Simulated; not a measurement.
**Molecular dynamics, with input and output: CH7AlO (part 1 of 3)**

System: CH7AlO.
Method: RKS PBE/def2-SVP.

It belongs to a series of runs on one base structure; here: dynamics from the highest image of the converged band. Figures and captions count atoms from 1; the log counts them from 0 in places.

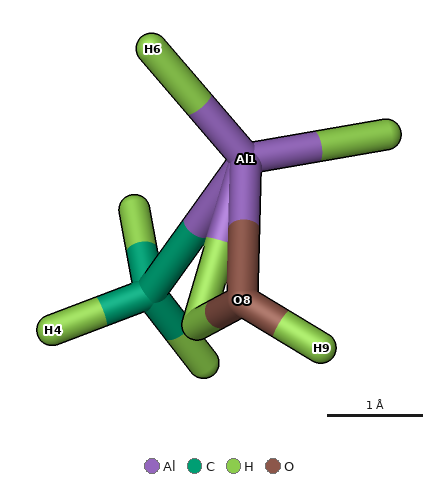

*The input geometry (stick view, seen at a tilt; atoms are numbered from 1 in the order of the input). Sticks mark near contacts.*

**Input**
```yaml
crystal:
  periodic: [false, false, false]
  atoms:
    - { symbol: Al, position_ang: [0.014626, -0.22675, 0.0773] }
    - { symbol: C, position_ang: [-0.048971, -0.158751, 2.215513] }
    - { symbol: H, position_ang: [-1.016099, -0.203301, 2.756451] }
    - { symbol: H, position_ang: [0.762337, -0.50038, 2.89119] }
    - { symbol: H, position_ang: [0.158097, 0.932329, 2.079185] }
    - { symbol: H, position_ang: [1.44942, 0.220786, -0.458599] }
    - { symbol: H, position_ang: [-1.373862, 0.314457, -0.509349] }
    - { symbol: O, position_ang: [-0.05285, -2.107553, 0.441289] }
    - { symbol: H, position_ang: [-0.886417, -2.588505, 0.278626] }
    - { symbol: H, position_ang: [-0.117181, -1.429631, 1.443793] }
basis:
  gaussian: { orbitals: def2-SVP }
hamiltonian:
  xc: pbe
md:
  timestep: 0.5
  n_steps: 200
  ensemble: nve
  temperature: 100.0
  initial_velocities: maxwell_boltzmann
  seed: 10706
```

Launched with:
```bash
dft run input.yaml --threads 2 --pin off --max-ram 3072MiB --backend cpu --events-out ev --progress --plain --runs-dir out
```

**Log**
```
Engine: dft, aarch64-unknown-linux-gnu
Functional definition: PBE
  parameter kappa = 0.804
  parameter beta = 0.06672455060314922
  exchange = pbe_x(kappa = kappa, mu = beta*pi^2/3)
  correlation = pbe_c(beta = beta)
900 factors; their error is unknown
mean field evaluation 1: about -9772.9167 eV, gradient 6.6e1 eV
mean field evaluation 2: about -9753.7973 eV, gradient 1.1e2 eV
mean field evaluation 4: about -9782.3239 eV, gradient 9.1e0 eV
mean field evaluation 8: about -9782.5184 eV, gradient 2.9e-1 eV
mean field evaluation 16: about -9782.4834 eV, gradient 5.6e-5 eV
mean field -9782.48337895 eV, -359.4996333709 hartree, gradient 5.6e-5 eV, S^2 0.000000; 0 other end points of the search recorded, 0 dependent functions left out
the calculation of the forces begins
reference -9782.48341784 eV, -359.4996348002 hartree; 17, 17 occupied and 64, 64 virtual orbitals, 900 factors
md step     0: t =     0.00 fs  T =   100.0 K  F+E_penalty+E_count = -9782.48337895 eV  E_kin = 0.103408 eV  conserved = -9782.37997095 eV  (26 SCF iters)
these checks for a lower state are left out or cut short: starts, cluster_reference, orbital_swaps, neighbouring_geometries, increment
900 factors; their error is unknown
mean field -9782.48027194 eV, -359.4995191907 hartree, gradient 1.4e-5 eV, S^2 0.000000; 0 other end points of the search recorded, 0 dependent functions left out
the calculation of the forces begins
reference -9782.48031098 eV, -359.4995206250 hartree; 17, 17 occupied and 64, 64 virtual orbitals, 900 factors
md step     1: t =     0.50 fs  T =    97.1 K  F+E_penalty+E_count = -9782.48027194 eV  E_kin = 0.100406 eV  conserved = -9782.37986621 eV  (30 SCF iters)
[... from here on the SCF iterations and repeated set-up lines of each step are left out, up to the last step ...]
md step     2: t =     1.00 fs  T =    89.5 K  F+E_penalty+E_count = -9782.47222039 eV  E_kin = 0.092559 eV  conserved = -9782.37966156 eV  (30 SCF iters)
md step     3: t =     1.50 fs  T =    80.2 K  F+E_penalty+E_count = -9782.46234235 eV  E_kin = 0.082898 eV  conserved = -9782.37944470 eV  (30 SCF iters)
md step     4: t =     2.00 fs  T =    72.3 K  F+E_penalty+E_count = -9782.45401155 eV  E_kin = 0.074724 eV  conserved = -9782.37928764 eV  (29 SCF iters)
md step     5: t =     2.50 fs  T =    68.1 K  F+E_penalty+E_count = -9782.44969874 eV  E_kin = 0.070466 eV  conserved = -9782.37923266 eV  (30 SCF iters)
md step     6: t =     3.00 fs  T =    68.6 K  F+E_penalty+E_count = -9782.45027436 eV  E_kin = 0.070984 eV  conserved = -9782.37928994 eV  (30 SCF iters)
md step     7: t =     3.50 fs  T =    72.9 K  F+E_penalty+E_count = -9782.45484292 eV  E_kin = 0.075406 eV  conserved = -9782.37943659 eV  (30 SCF iters)
md step     8: t =     4.00 fs  T =    78.8 K  F+E_penalty+E_count = -9782.46112605 eV  E_kin = 0.081510 eV  conserved = -9782.37961638 eV  (30 SCF iters)
md step     9: t =     4.50 fs  T =    83.8 K  F+E_penalty+E_count = -9782.46637903 eV  E_kin = 0.086632 eV  conserved = -9782.37974685 eV  (29 SCF iters)
md step    10: t =     5.00 fs  T =    86.0 K  F+E_penalty+E_count = -9782.46869276 eV  E_kin = 0.088947 eV  conserved = -9782.37974599 eV  (29 SCF iters)
md step    11: t =     5.50 fs  T =    85.7 K  F+E_penalty+E_count = -9782.46823866 eV  E_kin = 0.088659 eV  conserved = -9782.37957926 eV  (29 SCF iters)
md step    12: t =     6.00 fs  T =    85.5 K  F+E_penalty+E_count = -9782.46772096 eV  E_kin = 0.088414 eV  conserved = -9782.37930687 eV  (29 SCF iters)
md step    13: t =     6.50 fs  T =    89.3 K  F+E_penalty+E_count = -9782.47139539 eV  E_kin = 0.092322 eV  conserved = -9782.37907302 eV  (29 SCF iters)
md step    14: t =     7.00 fs  T =   100.4 K  F+E_penalty+E_count = -9782.48287477 eV  E_kin = 0.103859 eV  conserved = -9782.37901561 eV  (29 SCF iters)
md step    15: t =     7.50 fs  T =   119.8 K  F+E_penalty+E_count = -9782.50307787 eV  E_kin = 0.123918 eV  conserved = -9782.37916000 eV  (29 SCF iters)
md step    16: t =     8.00 fs  T =   145.5 K  F+E_penalty+E_count = -9782.52985837 eV  E_kin = 0.150455 eV  conserved = -9782.37940351 eV  (29 SCF iters)
md step    17: t =     8.50 fs  T =   174.0 K  F+E_penalty+E_count = -9782.55953434 eV  E_kin = 0.179926 eV  conserved = -9782.37960808 eV  (26 SCF iters)
md step    18: t =     9.00 fs  T =   202.4 K  F+E_penalty+E_count = -9782.58899097 eV  E_kin = 0.209287 eV  conserved = -9782.37970441 eV  (28 SCF iters)
md step    19: t =     9.50 fs  T =   229.3 K  F+E_penalty+E_count = -9782.61682058 eV  E_kin = 0.237099 eV  conserved = -9782.37972169 eV  (28 SCF iters)
md step    20: t =    10.00 fs  T =   254.6 K  F+E_penalty+E_count = -9782.64299459 eV  E_kin = 0.263245 eV  conserved = -9782.37974932 eV  (28 SCF iters)
md step    21: t =    10.50 fs  T =   278.2 K  F+E_penalty+E_count = -9782.66759281 eV  E_kin = 0.287716 eV  conserved = -9782.37987655 eV  (29 SCF iters)
md step    22: t =    11.00 fs  T =   299.1 K  F+E_penalty+E_count = -9782.68948624 eV  E_kin = 0.309343 eV  conserved = -9782.38014340 eV  (28 SCF iters)
md step    23: t =    11.50 fs  T =   314.5 K  F+E_penalty+E_count = -9782.70576118 eV  E_kin = 0.325259 eV  conserved = -9782.38050203 eV  (29 SCF iters)
md step    24: t =    12.00 fs  T =   320.7 K  F+E_penalty+E_count = -9782.71246902 eV  E_kin = 0.331673 eV  conserved = -9782.38079626 eV  (29 SCF iters)
md step    25: t =    12.50 fs  T =   315.4 K  F+E_penalty+E_count = -9782.70694550 eV  E_kin = 0.326150 eV  conserved = -9782.38079508 eV  (28 SCF iters)
md step    26: t =    13.00 fs  T =   300.5 K  F+E_penalty+E_count = -9782.69108662 eV  E_kin = 0.310759 eV  conserved = -9782.38032812 eV  (28 SCF iters)
md step    27: t =    13.50 fs  T =   284.4 K  F+E_penalty+E_count = -9782.67353395 eV  E_kin = 0.294048 eV  conserved = -9782.37948631 eV  (28 SCF iters)
md step    28: t =    14.00 fs  T =   279.8 K  F+E_penalty+E_count = -9782.66798153 eV  E_kin = 0.289290 eV  conserved = -9782.37869147 eV  (27 SCF iters)
md step    29: t =    14.50 fs  T =   298.2 K  F+E_penalty+E_count = -9782.68684077 eV  E_kin = 0.308393 eV  conserved = -9782.37844727 eV  (27 SCF iters)
md step    30: t =    15.00 fs  T =   343.3 K  F+E_penalty+E_count = -9782.73392504 eV  E_kin = 0.354996 eV  conserved = -9782.37892950 eV  (29 SCF iters)
md step    31: t =    15.50 fs  T =   408.1 K  F+E_penalty+E_count = -9782.80184675 eV  E_kin = 0.421983 eV  conserved = -9782.37986405 eV  (28 SCF iters)
md step    32: t =    16.00 fs  T =   478.8 K  F+E_penalty+E_count = -9782.87589870 eV  E_kin = 0.495103 eV  conserved = -9782.38079583 eV  (28 SCF iters)
md step    33: t =    16.50 fs  T =   541.0 K  F+E_penalty+E_count = -9782.94082356 eV  E_kin = 0.559431 eV  conserved = -9782.38139229 eV  (27 SCF iters)
md step    34: t =    17.00 fs  T =   584.6 K  F+E_penalty+E_count = -9782.98610421 eV  E_kin = 0.604567 eV  conserved = -9782.38153720 eV  (28 SCF iters)
md step    35: t =    17.50 fs  T =   606.2 K  F+E_penalty+E_count = -9783.00812258 eV  E_kin = 0.626839 eV  conserved = -9782.38128407 eV  (27 SCF iters)
md step    36: t =    18.00 fs  T =   608.2 K  F+E_penalty+E_count = -9783.00965366 eV  E_kin = 0.628876 eV  conserved = -9782.38077765 eV  (27 SCF iters)
md step    37: t =    18.50 fs  T =   597.3 K  F+E_penalty+E_count = -9782.99779686 eV  E_kin = 0.617614 eV  conserved = -9782.38018290 eV  (28 SCF iters)
md step    38: t =    19.00 fs  T =   582.0 K  F+E_penalty+E_count = -9782.98143885 eV  E_kin = 0.601805 eV  conserved = -9782.37963380 eV  (29 SCF iters)
md step    39: t =    19.50 fs  T =   570.4 K  F+E_penalty+E_count = -9782.96907367 eV  E_kin = 0.589860 eV  conserved = -9782.37921328 eV  (29 SCF iters)
md step    40: t =    20.00 fs  T =   569.0 K  F+E_penalty+E_count = -9782.96735850 eV  E_kin = 0.588399 eV  conserved = -9782.37895989 eV  (29 SCF iters)
md step    41: t =    20.50 fs  T =   581.7 K  F+E_penalty+E_count = -9782.98037866 eV  E_kin = 0.601496 eV  conserved = -9782.37888260 eV  (29 SCF iters)
md step    42: t =    21.00 fs  T =   609.7 K  F+E_penalty+E_count = -9783.00942076 eV  E_kin = 0.630446 eV  conserved = -9782.37897505 eV  (29 SCF iters)
md step    43: t =    21.50 fs  T =   651.6 K  F+E_penalty+E_count = -9783.05307133 eV  E_kin = 0.673853 eV  conserved = -9782.37921832 eV  (29 SCF iters)
md step    44: t =    22.00 fs  T =   704.0 K  F+E_penalty+E_count = -9783.10757831 eV  E_kin = 0.728000 eV  conserved = -9782.37957850 eV  (28 SCF iters)
md step    45: t =    22.50 fs  T =   761.5 K  F+E_penalty+E_count = -9783.16746916 eV  E_kin = 0.787456 eV  conserved = -9782.38001271 eV  (27 SCF iters)
md step    46: t =    23.00 fs  T =   818.0 K  F+E_penalty+E_count = -9783.22631953 eV  E_kin = 0.845836 eV  conserved = -9782.38048396 eV  (27 SCF iters)
md step    47: t =    23.50 fs  T =   866.9 K  F+E_penalty+E_count = -9783.27741355 eV  E_kin = 0.896439 eV  conserved = -9782.38097423 eV  (26 SCF iters)
md step    48: t =    24.00 fs  T =   901.9 K  F+E_penalty+E_count = -9783.31412512 eV  E_kin = 0.932675 eV  conserved = -9782.38144993 eV  (27 SCF iters)
md step    49: t =    24.50 fs  T =   917.5 K  F+E_penalty+E_count = -9783.33056365 eV  E_kin = 0.948801 eV  conserved = -9782.38176231 eV  (27 SCF iters)
md step    50: t =    25.00 fs  T =   911.2 K  F+E_penalty+E_count = -9783.32384695 eV  E_kin = 0.942242 eV  conserved = -9782.38160491 eV  (27 SCF iters)
md step    51: t =    25.50 fs  T =   887.4 K  F+E_penalty+E_count = -9783.29833844 eV  E_kin = 0.917593 eV  conserved = -9782.38074577 eV  (27 SCF iters)
md step    52: t =    26.00 fs  T =   859.6 K  F+E_penalty+E_count = -9783.26836602 eV  E_kin = 0.888902 eV  conserved = -9782.37946371 eV  (27 SCF iters)
md step    53: t =    26.50 fs  T =   846.1 K  F+E_penalty+E_count = -9783.25354196 eV  E_kin = 0.874932 eV  conserved = -9782.37861010 eV  (27 SCF iters)
md step    54: t =    27.00 fs  T =   858.3 K  F+E_penalty+E_count = -9783.26644785 eV  E_kin = 0.887569 eV  conserved = -9782.37887876 eV  (28 SCF iters)
md step    55: t =    27.50 fs  T =   892.5 K  F+E_penalty+E_count = -9783.30294447 eV  E_kin = 0.922902 eV  conserved = -9782.38004239 eV  (27 SCF iters)
md step    56: t =    28.00 fs  T =   932.4 K  F+E_penalty+E_count = -9783.34537288 eV  E_kin = 0.964162 eV  conserved = -9782.38121079 eV  (24 SCF iters)
md step    57: t =    28.50 fs  T =   960.8 K  F+E_penalty+E_count = -9783.37525205 eV  E_kin = 0.993532 eV  conserved = -9782.38172018 eV  (27 SCF iters)
md step    58: t =    29.00 fs  T =   968.7 K  F+E_penalty+E_count = -9783.38329779 eV  E_kin = 1.001757 eV  conserved = -9782.38154102 eV  (27 SCF iters)
md step    59: t =    29.50 fs  T =   956.9 K  F+E_penalty+E_count = -9783.37056045 eV  E_kin = 0.989540 eV  conserved = -9782.38102027 eV  (27 SCF iters)
md step    60: t =    30.00 fs  T =   931.5 K  F+E_penalty+E_count = -9783.34376521 eV  E_kin = 0.963271 eV  conserved = -9782.38049457 eV  (27 SCF iters)
md step    61: t =    30.50 fs  T =   899.6 K  F+E_penalty+E_count = -9783.31037427 eV  E_kin = 0.930266 eV  conserved = -9782.38010805 eV  (27 SCF iters)
md step    62: t =    31.00 fs  T =   866.9 K  F+E_penalty+E_count = -9783.27627413 eV  E_kin = 0.896446 eV  conserved = -9782.37982782 eV  (27 SCF iters)
md step    63: t =    31.50 fs  T =   838.0 K  F+E_penalty+E_count = -9783.24605978 eV  E_kin = 0.866510 eV  conserved = -9782.37954985 eV  (27 SCF iters)
md step    64: t =    32.00 fs  T =   817.3 K  F+E_penalty+E_count = -9783.22438910 eV  E_kin = 0.845167 eV  conserved = -9782.37922242 eV  (27 SCF iters)
md step    65: t =    32.50 fs  T =   810.0 K  F+E_penalty+E_count = -9783.21655978 eV  E_kin = 0.837629 eV  conserved = -9782.37893096 eV  (27 SCF iters)
md step    66: t =    33.00 fs  T =   820.3 K  F+E_penalty+E_count = -9783.22709262 eV  E_kin = 0.848215 eV  conserved = -9782.37887801 eV  (27 SCF iters)
md step    67: t =    33.50 fs  T =   848.5 K  F+E_penalty+E_count = -9783.25668917 eV  E_kin = 0.877445 eV  conserved = -9782.37924435 eV  (28 SCF iters)
md step    68: t =    34.00 fs  T =   889.3 K  F+E_penalty+E_count = -9783.29963760 eV  E_kin = 0.919605 eV  conserved = -9782.38003265 eV  (28 SCF iters)
md step    69: t =    34.50 fs  T =   931.2 K  F+E_penalty+E_count = -9783.34394024 eV  E_kin = 0.962911 eV  conserved = -9782.38102969 eV  (27 SCF iters)
md step    70: t =    35.00 fs  T =   960.1 K  F+E_penalty+E_count = -9783.37473556 eV  E_kin = 0.992849 eV  conserved = -9782.38188668 eV  (27 SCF iters)
md step    71: t =    35.50 fs  T =   964.7 K  F+E_penalty+E_count = -9783.37982951 eV  E_kin = 0.997613 eV  conserved = -9782.38221629 eV  (27 SCF iters)
md step    72: t =    36.00 fs  T =   941.9 K  F+E_penalty+E_count = -9783.35567985 eV  E_kin = 0.973968 eV  conserved = -9782.38171172 eV  (27 SCF iters)
md step    73: t =    36.50 fs  T =   900.6 K  F+E_penalty+E_count = -9783.31172661 eV  E_kin = 0.931343 eV  conserved = -9782.38038374 eV  (27 SCF iters)
md step    74: t =    37.00 fs  T =   861.3 K  F+E_penalty+E_count = -9783.26949400 eV  E_kin = 0.890678 eV  conserved = -9782.37881597 eV  (25 SCF iters)
md step    75: t =    37.50 fs  T =   846.4 K  F+E_penalty+E_count = -9783.25326000 eV  E_kin = 0.875265 eV  conserved = -9782.37799452 eV  (27 SCF iters)
md step    76: t =    38.00 fs  T =   867.4 K  F+E_penalty+E_count = -9783.27546114 eV  E_kin = 0.896938 eV  conserved = -9782.37852332 eV  (28 SCF iters)
md step    77: t =    38.50 fs  T =   916.8 K  F+E_penalty+E_count = -9783.32804560 eV  E_kin = 0.948035 eV  conserved = -9782.38001016 eV  (27 SCF iters)
md step    78: t =    39.00 fs  T =   973.5 K  F+E_penalty+E_count = -9783.38812919 eV  E_kin = 1.006677 eV  conserved = -9782.38145187 eV  (27 SCF iters)
md step    79: t =    39.50 fs  T =  1015.9 K  F+E_penalty+E_count = -9783.43267775 eV  E_kin = 1.050564 eV  conserved = -9782.38211382 eV  (27 SCF iters)
md step    80: t =    40.00 fs  T =  1032.8 K  F+E_penalty+E_count = -9783.44988589 eV  E_kin = 1.067985 eV  conserved = -9782.38190130 eV  (28 SCF iters)
md step    81: t =    40.50 fs  T =  1025.3 K  F+E_penalty+E_count = -9783.44136522 eV  E_kin = 1.060227 eV  conserved = -9782.38113834 eV  (27 SCF iters)
md step    82: t =    41.00 fs  T =  1003.3 K  F+E_penalty+E_count = -9783.41771180 eV  E_kin = 1.037466 eV  conserved = -9782.38024558 eV  (27 SCF iters)
md step    83: t =    41.50 fs  T =   979.2 K  F+E_penalty+E_count = -9783.39210964 eV  E_kin = 1.012545 eV  conserved = -9782.37956491 eV  (27 SCF iters)
md step    84: t =    42.00 fs  T =   962.8 K  F+E_penalty+E_count = -9783.37489438 eV  E_kin = 0.995619 eV  conserved = -9782.37927529 eV  (28 SCF iters)
md step    85: t =    42.50 fs  T =   958.6 K  F+E_penalty+E_count = -9783.37060699 eV  E_kin = 0.991260 eV  conserved = -9782.37934741 eV  (28 SCF iters)
md step    86: t =    43.00 fs  T =   965.8 K  F+E_penalty+E_count = -9783.37825746 eV  E_kin = 0.998663 eV  conserved = -9782.37959444 eV  (27 SCF iters)
md step    87: t =    43.50 fs  T =   980.8 K  F+E_penalty+E_count = -9783.39402503 eV  E_kin = 1.014204 eV  conserved = -9782.37982150 eV  (27 SCF iters)
md step    88: t =    44.00 fs  T =  1000.2 K  F+E_penalty+E_count = -9783.41419212 eV  E_kin = 1.034236 eV  conserved = -9782.37995654 eV  (26 SCF iters)
md step    89: t =    44.50 fs  T =  1021.5 K  F+E_penalty+E_count = -9783.43635913 eV  E_kin = 1.056297 eV  conserved = -9782.38006241 eV  (27 SCF iters)
md step    90: t =    45.00 fs  T =  1042.9 K  F+E_penalty+E_count = -9783.45867085 eV  E_kin = 1.078418 eV  conserved = -9782.38025269 eV  (28 SCF iters)
md step    91: t =    45.50 fs  T =  1061.5 K  F+E_penalty+E_count = -9783.47825378 eV  E_kin = 1.097669 eV  conserved = -9782.38058466 eV  (28 SCF iters)
md step    92: t =    46.00 fs  T =  1072.9 K  F+E_penalty+E_count = -9783.49047412 eV  E_kin = 1.109494 eV  conserved = -9782.38097994 eV  (28 SCF iters)
md step    93: t =    46.50 fs  T =  1072.4 K  F+E_penalty+E_count = -9783.49019379 eV  E_kin = 1.108982 eV  conserved = -9782.38121192 eV  (26 SCF iters)
md step    94: t =    47.00 fs  T =  1058.0 K  F+E_penalty+E_count = -9783.47511259 eV  E_kin = 1.094098 eV  conserved = -9782.38101453 eV  (28 SCF iters)
md step    95: t =    47.50 fs  T =  1033.9 K  F+E_penalty+E_count = -9783.44944342 eV  E_kin = 1.069116 eV  conserved = -9782.38032777 eV  (27 SCF iters)
md step    96: t =    48.00 fs  T =  1010.4 K  F+E_penalty+E_count = -9783.42434528 eV  E_kin = 1.044836 eV  conserved = -9782.37950915 eV  (28 SCF iters)
md step    97: t =    48.50 fs  T =   999.2 K  F+E_penalty+E_count = -9783.41238677 eV  E_kin = 1.033216 eV  conserved = -9782.37917123 eV  (27 SCF iters)
md step    98: t =    49.00 fs  T =  1004.9 K  F+E_penalty+E_count = -9783.41872119 eV  E_kin = 1.039109 eV  conserved = -9782.37961192 eV  (27 SCF iters)
md step    99: t =    49.50 fs  T =  1021.6 K  F+E_penalty+E_count = -9783.43692931 eV  E_kin = 1.056458 eV  conserved = -9782.38047104 eV  (28 SCF iters)
md step   100: t =    50.00 fs  T =  1037.6 K  F+E_penalty+E_count = -9783.45410958 eV  E_kin = 1.073004 eV  conserved = -9782.38110601 eV  (26 SCF iters)
md step   101: t =    50.50 fs  T =  1043.3 K  F+E_penalty+E_count = -9783.46009014 eV  E_kin = 1.078891 eV  conserved = -9782.38119890 eV  (27 SCF iters)
md step   102: t =    51.00 fs  T =  1036.2 K  F+E_penalty+E_count = -9783.45235160 eV  E_kin = 1.071463 eV  conserved = -9782.38088863 eV  (27 SCF iters)
md step   103: t =    51.50 fs  T =  1019.2 K  F+E_penalty+E_count = -9783.43446010 eV  E_kin = 1.053983 eV  conserved = -9782.38047760 eV  (27 SCF iters)
md step   104: t =    52.00 fs  T =   997.7 K  F+E_penalty+E_count = -9783.41186091 eV  E_kin = 1.031699 eV  conserved = -9782.38016158 eV  (27 SCF iters)
md step   105: t =    52.50 fs  T =   975.7 K  F+E_penalty+E_count = -9783.38895223 eV  E_kin = 1.008978 eV  conserved = -9782.37997394 eV  (27 SCF iters)
md step   106: t =    53.00 fs  T =   956.0 K  F+E_penalty+E_count = -9783.36845506 eV  E_kin = 0.988599 eV  conserved = -9782.37985599 eV  (27 SCF iters)
```

Timing: the PBE/def2-SVP dynamics run behind this (10 atoms in its input) needed 2.9 min (wall time) on 2 threads of Arm Neoverse V2, with a peak memory of 0.11 GiB. The host was shared, so the time is rough. The program was a development build.
